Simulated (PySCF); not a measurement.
# CH2Br (SMILES [CH2]Br): a chain of runs

We compute a geometry optimisation (USVWN5/6-31G), then a single-point energy (NEVPT2(3,3)/STO-3G), then the excited states (TD-HFLYP/6-31G*) of CH2Br. The job is set up through a Python script.

The results are computed with PySCF 2.14.0.

1 further run of the same task is left out (for a faulty analytic Hessian).

### Step 1. Starting point

CH2Br has 4 atoms, charge 0, and is taken as a doublet. As SMILES, `[CH2]Br`. Geometry: a rough force-field guess. The run starts from this shape.

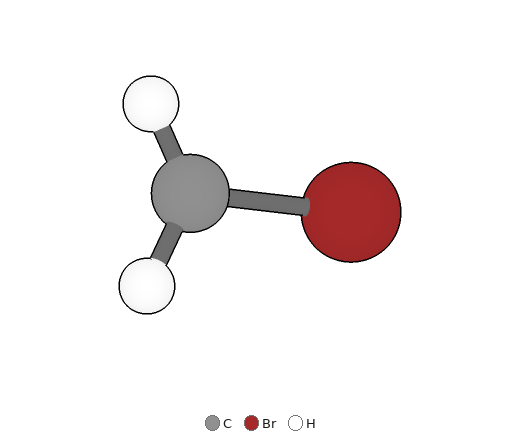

Viewed from a chosen angle; carbon grey, bromine red, hydrogen white.

### Step 2. A structure relaxation at USVWN5/6-31G (Coulomb fitting set, COSMO water) (run 1)

mol.xyz

```xyz
4

C      0.016000    -0.230200    -0.100700
Br     0.180100     1.373000     0.837000
H     -0.370000    -0.100000    -1.158800
H      0.229500    -1.103000     0.402100
```

calc.py

```python
# [CH2]Br
from pyscf import gto, dft, solvent
from pyscf.geomopt.geometric_solver import kernel as optimise

system = gto.M(
    atom='mol.xyz',
    basis='6-31g',
    max_memory=1860,
    spin=1,
    verbose=3,
)

mf = dft.UKS(system)
mf.xc = 'svwn'
mf = mf.density_fit(auxbasis='def2-universal-jfit')
mf = mf.PCM()
mf.with_solvent.method = 'COSMO'
mf.with_solvent.eps = 78.3553
mf.max_cycle = 100
converged, mol_eq = optimise(mf, maxsteps=100)
print('converged:', converged)
print(mol_eq.tostring())

mf.reset(mol_eq)
system = mol_eq
mf.kernel()
e_tot = mf.e_tot
print('E = %.10f Eh' % e_tot)
```

The run is started by

```sh
$ OMP_NUM_THREADS=1 python calc.py
```

The program printed:

```text
maxiter                   100
[... 21 lines left out ...]
> Convergence Criteria:
[... 21 lines left out ...]
converged SCF energy = -2609.06424364459  <S^2> = 0.75249924  2S+1 = 2.0024977
[... 42 lines left out ...]
WARN: PCM is an experimental feature. It is still in testing.
[... 45 lines left out ...]
WARN: PCM is an experimental feature. It is still in testing.
[... 36 lines left out ...]
Converged! =D
[... 1 line left out ...]
converged: True
C          -0.00978166       -0.21010102       -0.12229613
Br          0.19032757        1.39390038        0.85505284
H          -0.35861093       -0.11971565       -1.15150746
H           0.23807212       -1.13695381        0.39614053

WARN: PCM is an experimental feature. It is still in testing.
Features and APIs may be changed in the future.

converged SCF energy = -2609.06868133771  <S^2> = 0.75265542  2S+1 = 2.0026537
E = -2609.0686813377 Eh
```

Wall time 32 s (1 thread of Arm Neoverse V1, shared host); peak memory 0.26 GiB.

The path in brief:

```csv
step,energy from the first frame kept (eV),largest force (eV/Å)
0,0.0000,3.7409
1,-0.1101,0.4375
2,-0.1158,0.2478
3,-0.1207,0.0431
4,-0.1208,0.0087
5,-0.1208,0.0040
```

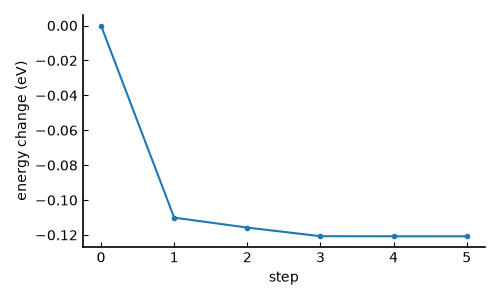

Energy along the run.

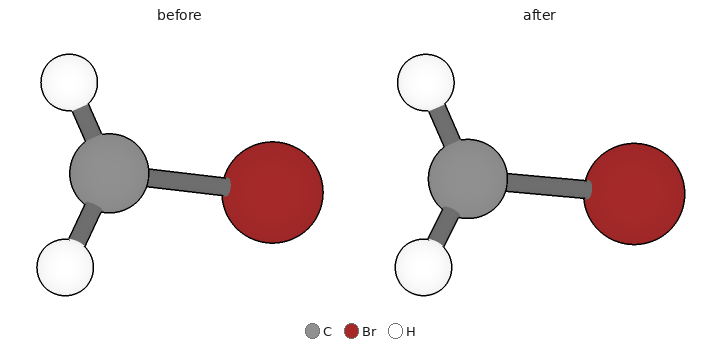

Before and after, at one scale.

After the run. Bond lengths: C1–Br2 1.889 Å, C1–H3 1.090 Å, C1–H4 1.091 Å. Angles: Br2–C1–H3 116.9°, Br2–C1–H4 116.8°, H3–C1–H4 126.3°.

### Step 3. The energy at NEVPT2(3,3)/STO-3G (density fitting with def2-universal-jkfit) (run 3)

input.py

```python
# [CH2]Br
from pyscf import gto, scf, mcscf, mrpt

system = gto.M(
    atom=[
    ('C', (-0.009782, -0.210101, -0.122296)),
    ('Br', (0.190328, 1.393900, 0.855053)),
    ('H', (-0.358611, -0.119716, -1.151507)),
    ('H', (0.238072, -1.136954, 0.396141)),
],
    basis='sto-3g',
    spin=1,
    verbose=3,
    max_memory=1860,
)

mf = scf.ROHF(system)
mf = mf.density_fit(auxbasis='def2-universal-jkfit')
mf = mf.newton()
mf.kernel()

cas = mcscf.CASSCF(mf, 3, 3)
cas.fix_spin_(ss=0.75)
cas.natorb = True
cas.kernel()
e_pt2 = mrpt.NEVPT(cas).kernel()
e_tot = cas.e_tot + e_pt2
print('Final energy', e_tot)
```

The run is started by

```sh
$ OMP_NUM_THREADS=1 python input.py
```

The program printed:

```text
converged SCF energy = -2583.16829409443
CASSCF energy = -2583.18646592546
CASCI E = -2583.18646592546  E(CI) = -3.33169612150095  S^2 = 0.7500000
Sr    (-1)',   E = -0.00050607372406
Si    (+1)',   E = -0.00105533359992
Sijrs (0)  ,   E = -0.02359786281993
Sijr  (+1) ,   E = -0.00506662785415
Srsi  (-1) ,   E = -0.00087564153738
Srs   (-2) ,   E = -0.00038055539399
Sij   (+2) ,   E = -0.00032647442570
Sir   (0)' ,   E = -0.00709694878611
Nevpt2 Energy = -0.038905518141236
Final energy -2583.2253714436015
```

Run time: 3.3 s. Hardware: 1 thread of Arm Neoverse V1, shared host; peak memory 0.12 GiB.

### Step 4. The vertical excitations at TD-HFLYP/6-31G(d) (spherical functions) (run 4)

mol.xyz

```xyz
4
CH2Br
C     -0.009782    -0.210101    -0.122296
Br     0.190328     1.393900     0.855053
H     -0.358611    -0.119716    -1.151507
H      0.238072    -1.136954     0.396141
```

run.py

```python
from pyscf import gto, dft, tdscf

mol = gto.Mole()
mol.atom = 'mol.xyz'
mol.verbose = 4
mol.spin = 1
mol.basis = '6-31g*'
mol.max_memory = 1860
mol.build()

myscf = dft.UKS(mol, xc='hflyp')
myscf.kernel()
if not myscf.converged:
    myscf = myscf.newton().run(myscf.mo_coeff, myscf.mo_occ)

e_tot = myscf.e_tot
print('E(%s) = %.9f' % ('HFLYP', e_tot))

td = myscf.TDDFT()
td.nstates = 5
td.kernel()
td.analyze()
roots = td.e * 27.211386
osc = td.oscillator_strength()
print('state   eV      nm      f')
for i, (w, f) in enumerate(zip(roots, osc), 1):
    print('%3d %9.4f %8.1f %9.5f' % (i, w, 1239.842 / w, f))
```

The run is started by

```sh
$ OMP_NUM_THREADS=1 python run.py
```

The program printed:

```text
PySCF version 2.14.0

[... 54 lines left out ...]
WARN: HOMO -0.125034617156166 >= LUMO -0.125034617156162
[... 50 lines left out ...]
converged SCF energy = -2613.0192575111  <S^2> = 0.76140615  2S+1 = 2.0113738
[... 32 lines left out ...]
** Transition electric dipole moments (AU) **
[... 7 lines left out ...]
** Transition velocity dipole moments (imaginary part, AU) **
[... 7 lines left out ...]
** Transition magnetic dipole moments (imaginary part, AU) **
state          X           Y           Z
  1        -0.0494      0.0843     -0.1281
  2         0.1921      0.0188     -0.0617
  3         0.0707      0.5874      0.3592
  4        -0.0064      0.0110     -0.0167
  5        -0.0725      0.1237     -0.1881
state   eV      nm      f
  1    4.7643    260.2   0.00005
  2    6.5019    190.7   0.00000
  3    6.6744    185.8   0.00000
  4    7.3753    168.1   0.02619
  5    7.3896    167.8   0.00047
```

It took 1.8 min on 1 thread of Arm Neoverse V1, shared host; peak memory 0.36 GiB.

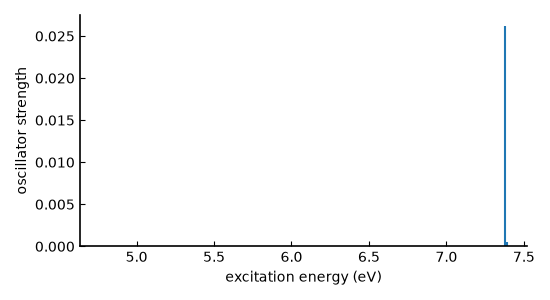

Vertical excitations as sticks.

The roots found:

```csv
excited state,energy (eV),strength
1,4.764,0.0001
2,6.502,0.0000
3,6.674,0.0000
4,7.375,0.0262
5,7.390,0.0005
```

### Step 5. Outcome

```
                                                                             quantity           value
                                         run 1, USVWN5/6-31G: total energy at the end  -2609.06868 Eh
                                                   run 1, USVWN5/6-31G: dipole moment          1.37 D
                              run 1, USVWN5/6-31G: HOMO energy (highest over α and β)        -4.68 eV
                               run 1, USVWN5/6-31G: LUMO energy (lowest over α and β)        -3.14 eV
                                      run 1, USVWN5/6-31G: solvent term in the energy     -7.9 kJ/mol
                                                            run 1, USVWN5/6-31G: ⟨S²⟩           0.753
                                              run 3, NEVPT2(3,3)/STO-3G: total energy  -2583.22537 Eh
                      run 3, NEVPT2(3,3)/STO-3G: dipole moment (Hartree–Fock density)          1.37 D
                            run 4, TD-HFLYP/6-31G*: ground-state or mean-field energy  -2613.01926 Eh
                      run 4, TD-HFLYP/6-31G*: dipole moment (HFLYP Kohn–Sham density)          1.57 D
run 4, TD-HFLYP/6-31G*: HOMO energy (HFLYP Kohn–Sham orbitals) (highest over α and β)       -10.39 eV
 run 4, TD-HFLYP/6-31G*: LUMO energy (HFLYP Kohn–Sham orbitals) (lowest over α and β)         2.04 eV
                            run 4, TD-HFLYP/6-31G*: ⟨S²⟩ of the reference determinant           0.761
                                     run 4, TD-HFLYP/6-31G*: lowest excitation energy         4.76 eV
```

What this shows: The optimisation (run 1, USVWN5/6-31G) took 5 steps and changed the energy by -0.121 eV. Mulliken charges (run 1, USVWN5/6-31G) run from -0.60 on C1 to +0.24 on H3. The brightest of the 5 transitions from the ground state lies at 7.38 eV (168 nm, f = 0.026); the lowest, at 4.76 eV, has f = 0.000.
